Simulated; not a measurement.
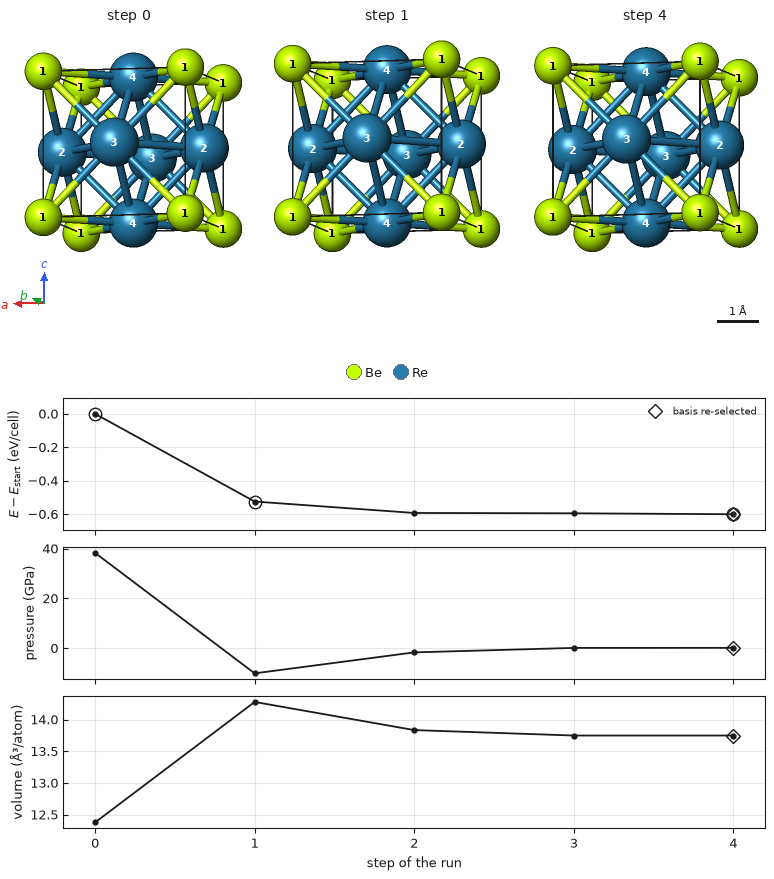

Frames of a relaxation of solid BeRe3 (built on the Cu3Au (L1_2)_221 type) (coarse preliminary run), marked on the history of the run. The picture is a ball-and-stick view of the cell of the calculation, seen from a free direction.

Case: Cu3Au (L1_2) type (Pm-3m, No. 221).

Computed with DFT PBE, scalar-relativistic, plane waves, PAW.

The input:
```yaml
crystal:
  lattice:
    - [3.6719229769, 0.0, 0.0]
    - [0.0, 3.6719229769, 0.0]
    - [0.0, 0.0, 3.6719229769]
  atoms:
    - { symbol: Be, position: [0.0, 0.0, 0.0] }
    - { symbol: Re, position: [0.0, 0.5, 0.5] }
    - { symbol: Re, position: [0.5, 0.0, 0.5] }
    - { symbol: Re, position: [0.5, 0.5, 0.0] }
basis:
  ecutwfc: 420
kpoints:
  mp_grid: { grid: [6, 6, 6] }
hamiltonian:
  xc: pbe
scf:
  occupations: { method: gaussian, width: 0.1 }
  lower_state_search: "off"
output:
  forces: true
  stress: true
  eigenvalues: true
relax:
  adjacent_minimum: "off"
  f_tol: 0.04
  max_steps: 70
  cell: { stress_tol: 0.4 }
```

Command:
```bash
dft run input.yaml --threads 1 --pin off --max-ram 2560MiB --backend cpu --events-out ev --progress --plain --runs-dir out
```

Question: Describe the path.

Answer: No atom moves by more than 0.005 Å relative to the cell. The volume changes by +11.1 %, with a = b = c 3.672 → 3.803 Å (+3.6 %). Some distances before and after: Be1–Re2 2.596 → 2.689 Å, Re2–Re3 2.596 → 2.689 Å. The space group stays Pm-3m (No. 221). After 3 accepted moves (4 points after the start) the energy has fallen by 0.601 eV per cell of the calculation. All forces vanish by symmetry, so only the cell relaxes. The pressure goes from 38.30 to 0.13 GPa. At 1 point the geometry stayed and the basis and grid were re-selected for the new cell (energy shift of 5.6 meV per cell of the calculation at most each time). Energy changes below include the shifts from bases selected anew. From step 0 to 1: volume +15.3 %, energy −0.525 eV per cell of the calculation. From step 1 to 4: volume −3.7 %, energy −76.0 meV per cell of the calculation.

Timing: the PBE cell relaxation behind this (4 atoms in its input) needed 9.2 s on one thread of Arm Neoverse V2, with a peak memory of 0.32 GiB. The host was shared, so the time is rough. The program was a development build.
